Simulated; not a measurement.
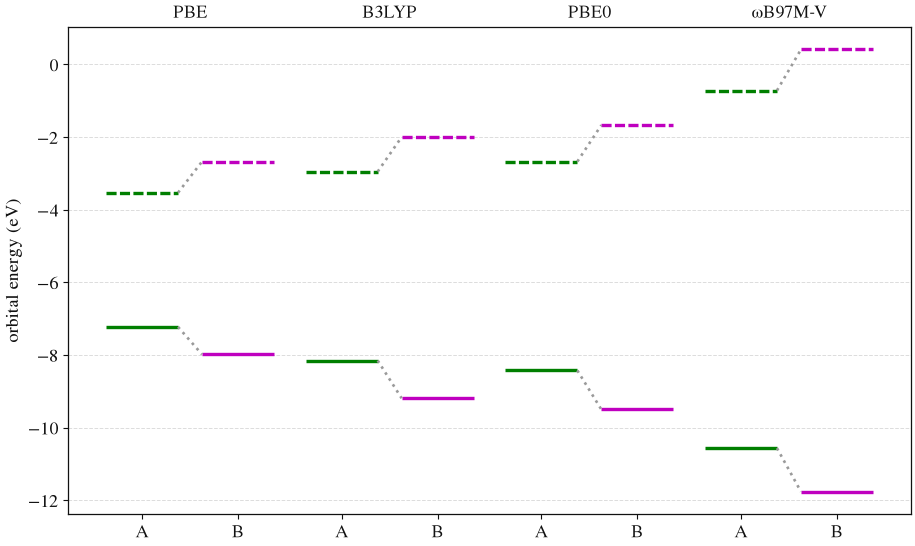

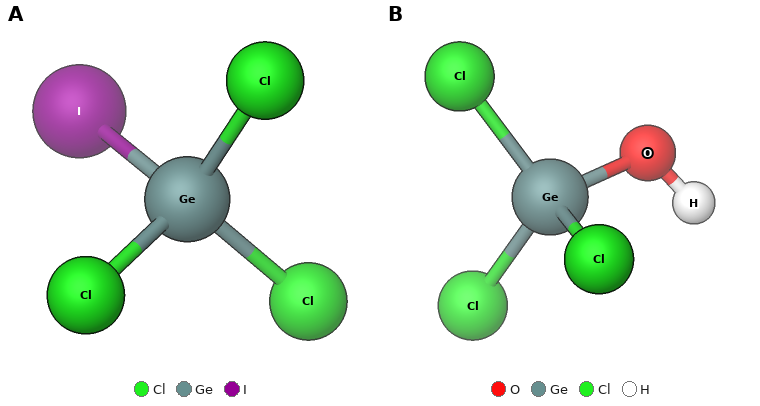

One change: A, GeICl₃ (SMILES [Cl][Ge]([Cl])([Cl])[I]), becomes B, GeHOCl₃ (SMILES [OH][Ge]([Cl])([Cl])[Cl]). I on Ge is replaced by OH. HOMO (solid) and LUMO (dashed) computed in def2-TZVPP at PBE0-D4/def2-TZVP geometries, both minima by their frequencies, gas phase. Empty levels above zero depend strongly on the basis.

> What does the change do to HOMO and LUMO?

PBE: the HOMO falls by 0.76 eV, the LUMO rises by 0.86 eV, and the separation goes from 3.70 to 5.31 eV. B3LYP: the HOMO falls by 1.04 eV, the LUMO rises by 0.95 eV, and the separation goes from 5.20 to 7.19 eV. PBE0: the HOMO falls by 1.07 eV, the LUMO rises by 1.00 eV, and the separation goes from 5.75 to 7.83 eV. ωB97M-V: the HOMO falls by 1.20 eV, the LUMO rises by 1.13 eV, and the separation goes from 9.85 to 12.18 eV.

> Do the functionals agree on the effect?

They agree on the direction for both levels; the HOMO shift lies between −1.20 and −0.76 eV and the LUMO shift between 0.86 and 1.13 eV, while the separations themselves differ by up to 6.9 eV between functionals.

Note: core potentials past krypton; spin-orbit coupling is left out, and with I it can shift these values.
